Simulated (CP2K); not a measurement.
**C3H4AlF (SMILES C#[C][Al]([CH3])[F]) at PM3**

What is the energy change on altering one bond length of C3H4AlF at PM3? 

The calculation is run with CP2K 2026.2.

4 further runs of the same task are left out: 2 that didn't finish, 2 set aside as unsound or not needed.

**1. The structure to begin with**

The species is C3H4AlF (9 atoms), meant as a singlet with charge 0. SMILES: `C#[C][Al]([CH3])[F]`. The coordinates come from a PBE0-D4/def2-TZVP relaxation.

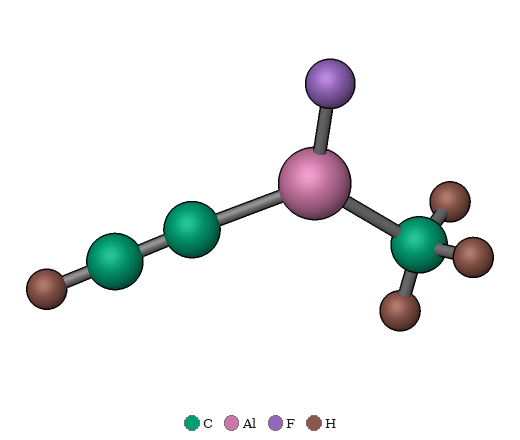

The structure, seen from a chosen angle (carbon teal, aluminium pink, fluorine purple, hydrogen brown).

**2. A single-point energy at PM3**

Contents of mol.inp:

```
&GLOBAL
  PROJECT mol
  RUN_TYPE ENERGY
  PRINT_LEVEL MEDIUM
&END

&FORCE_EVAL
  METHOD QS
  &DFT
    &QS
      METHOD PM3
      EPS_DEFAULT 1.0E-10
      &SE
        &COULOMB
          CUTOFF [angstrom] 50
          RC_RANGE [angstrom] 0
        &END
        &EXCHANGE
          CUTOFF [angstrom] 50
          RC_RANGE [angstrom] 0
        &END
      &END
    &END
    &POISSON
      PERIODIC NONE
      POISSON_SOLVER ANALYTIC
    &END
    &SCF
      SCF_GUESS ATOMIC
      EPS_SCF 1.0E-07
      MAX_SCF 80
      ADDED_MOS 8
      &DIAGONALIZATION
        ALGORITHM STANDARD
      &END
      &MIXING
        METHOD DIRECT_P_MIXING
        ALPHA 0.4
      &END
    &END
    &PRINT
      &MOMENTS
        PERIODIC F
        REFERENCE COM
        MAX_MOMENT 1
      &END
      &MO ON
        ENERGIES T
        OCCUPATION_NUMBERS T
        NDIGITS 6
        &EACH
          QS_SCF 0
        &END
        ADD_LAST NUMERIC
      &END
      &HIRSHFELD OFF
      &END
    &END
  &END
  &SUBSYS
    &CELL
      ABC 12.4 16.2 13.2
      PERIODIC NONE
    &END
    &COORD
      C      0.214800     2.769900     0.344200
      C      0.305500     1.631300    -0.055000
      Al     0.406600    -0.178300    -0.626600
      C     -0.438400    -1.662200     0.274100
      F      1.286200    -0.460300    -1.993400
      H      0.139200     3.776200     0.690400
      H     -1.159600    -2.156900    -0.383600
      H      0.298900    -2.419800     0.555700
      H     -0.964600    -1.346100     1.177300
    &END
    &TOPOLOGY
      &CENTER_COORDINATES
      &END
    &END
  &END
&END
```

On the command line:

```console
$ OMP_NUM_THREADS=1 cp2k.psmp mol.inp > mol.out
```

Output:

```text
CP2K| version string:                                       CP2K version 2026.2
[...]
 GLOBAL| Method name                                                        CP2K
[...]
 GLOBAL| Run type                                                         ENERGY
[...]
                             - Atoms:                                          9
[...]
                             - Spherical basis functions:                     24
[...]
 Number of electrons:                                                         26
[...]
     1 P_Mix/Diag. 0.40E+00    0.0     0.95906524       -27.5287911007 -2.75E+01
[...]
    19 DIIS/Diag.  0.36E-07    0.0     0.00000006       -33.3499690447 -1.71E-13
  *** SCF run converged in    19 steps ***
  Core-core repulsion energy [eV]:                           1345.80736351789119
  Core Hamiltonian energy [eV]:                             -1480.12075006740338
  Two-electron integral energy [eV]:                        -1546.37084545863104
  Electronic energy [eV]:                                   -2253.30617279671878
  Total energy [eV]:                                         -907.49880927882771
  Atomic reference energy [eV]:                               905.90002631636889
  Heat of formation [kcal/mol]:                               -36.86881389971585
[...]
 SE_DIPOLE| Moment [Debye]          0.77205604       0.30123643      -1.06398796
 SE_DIPOLE| Derivative [a.u.]       0.00000000       0.00000000       0.00000000
 ENERGY| Total FORCE_EVAL ( QS ) energy [hartree]            -33.349969044671553
[...]
```

Wall time 0.28 s (1 thread of Arm Neoverse V1, shared host).

**3. The distorted shape, same level**

Contents of qs.inp:

```
&FORCE_EVAL
    METHOD Quickstep
    &DFT
        # Quickstep
        &QS
            METHOD PM3
            EPS_DEFAULT 1.0E-10
            &SE
                &COULOMB
                    CUTOFF [angstrom] 50
                    RC_RANGE [angstrom] 0
                &END COULOMB
                &EXCHANGE
                    CUTOFF [angstrom] 50
                    RC_RANGE [angstrom] 0
                &END EXCHANGE
            &END SE
        &END QS
        &POISSON
            PERIODIC NONE
            POISSON_SOLVER ANALYTIC
        &END POISSON
        &SCF
            SCF_GUESS ATOMIC
            EPS_SCF 1.0E-07
            MAX_SCF 80
            ADDED_MOS 8
            &DIAGONALIZATION
                ALGORITHM STANDARD
            &END DIAGONALIZATION
            &MIXING
                METHOD DIRECT_P_MIXING
                ALPHA 0.4
            &END MIXING
        &END SCF
        &PRINT
            &MOMENTS
                PERIODIC F
                REFERENCE COM
                MAX_MOMENT 1
            &END MOMENTS
            &MO ON
                ENERGIES T
                OCCUPATION_NUMBERS T
                NDIGITS 6
                &EACH
                    QS_SCF 0
                &END EACH
                ADD_LAST NUMERIC
            &END MO
            &HIRSHFELD OFF
            &END HIRSHFELD
        &END PRINT
    &END DFT
    # structure
    &SUBSYS
        &CELL
            ABC 12.4 16.8 13.2
            PERIODIC NONE
        &END CELL
        &COORD
            C     -0.375022     3.375962     0.118927
            C     -0.284322     2.237362    -0.280273
            Al    -0.183222     0.427762    -0.851873
            C     -1.028222    -1.056138     0.048827
            F      0.696378     0.145762    -2.218673
            H     -0.450622     4.382262     0.465127
            H     -1.749422    -1.550838    -0.608873
            H      0.298900    -2.419800     0.555700
            H     -1.554422    -0.740038     0.952027
        &END COORD
        &TOPOLOGY
            &CENTER_COORDINATES
            &END CENTER_COORDINATES
        &END TOPOLOGY
    &END SUBSYS
&END FORCE_EVAL

&GLOBAL
    PROJECT_NAME qs
    RUN_TYPE ENERGY
    PRINT_LEVEL MEDIUM
&END GLOBAL
```

On the command line:

```console
$ OMP_NUM_THREADS=1 cp2k.psmp -i qs.inp > qs.out 2>&1
```

Output:

```text
CP2K| version string:                                       CP2K version 2026.2
[...]
 GLOBAL| Method name                                                        CP2K
[...]
 GLOBAL| Run type                                                         ENERGY
[...]
                             - Atoms:                                          9
[...]
                             - Spherical basis functions:                     24
[...]
 Number of electrons:                                                         26
[...]
     1 P_Mix/Diag. 0.40E+00    0.0     0.95855246       -27.6520505581 -2.77E+01
[...]
    19 DIIS/Diag.  0.43E-07    0.0     0.00000005       -33.1972867107 -7.82E-14
  *** SCF run converged in    19 steps ***
  Core-core repulsion energy [eV]:                           1319.19032052837747
  Core Hamiltonian energy [eV]:                             -1473.27581615730810
  Two-electron integral energy [eV]:                        -1498.51723210631167
  Electronic energy [eV]:                                   -2222.53443221046382
  Total energy [eV]:                                         -903.34411168208669
  Atomic reference energy [eV]:                               905.90002631636889
  Heat of formation [kcal/mol]:                                58.94079634798445
[...]
 SE_DIPOLE| Moment [Debye]          1.10592702       0.27037748      -1.09587911
 SE_DIPOLE| Derivative [a.u.]       0.00000000       0.00000000       0.00000000
 ENERGY| Total FORCE_EVAL ( QS ) energy [hartree]            -33.197286710739462
[...]
```

Wall time 0.3 s (1 thread of Arm Neoverse V1, shared host).

**4. Outcome**

Level: PM3.

| quantity | value |
| --- | --- |
| first shape: total energy | -33.34997 Eh |
| first shape: dipole moment | 1.35 D |
| first shape: HOMO energy | -10.52 eV |
| first shape: LUMO energy | -1.98 eV |
| first shape: HOMO–LUMO gap | 8.54 eV |
| first shape: heat of formation | -36.9 kcal/mol |
| distorted shape: total energy | -33.19729 Eh |
| distorted shape: dipole moment | 1.58 D |
| distorted shape: HOMO energy | -9.92 eV |
| distorted shape: LUMO energy | -2.10 eV |
| distorted shape: HOMO–LUMO gap | 7.82 eV |
| distorted shape: heat of formation | 58.9 kcal/mol |
| energy change with the C4–H8 bond stretched from 1.094 to 1.969 Å | 4.155 eV |

In words: With the C4–H8 bond stretched from 1.094 to 1.969 Å the energy rises by 4.15 eV (401 kJ/mol). The first shape isn't relaxed at this level, so the change isn't measured from a minimum.
